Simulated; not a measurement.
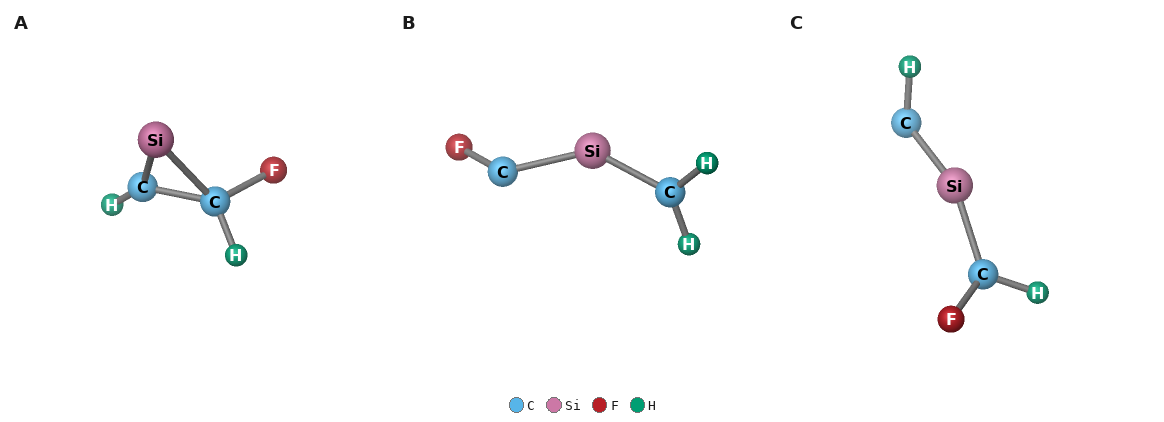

3 stationary structures of one formula. State: charge −1, singlet. Geometries: PBE0-D4/def2-TZVPD. Electronic energies: RHF-CCSD(T) (frozen core)/def2-TZVPPD, without zero-point energy. No frequency run is at hand to confirm each as a minimum.

### Which is lowest in energy, and by how much?

A is lowest (C1); B lies 51.2 kcal/mol above it (C1), C lies 52.1 kcal/mol above it (C1).

Time and hardware: 3 timed runs behind this (CCSD(T)/def2-TZVPPD; inputs of 6 atoms) needed 44 to 55 s of wall time each, on 2 threads of Intel Xeon Platinum 8259CL. The hosts were shared with other jobs. The program was a development build.
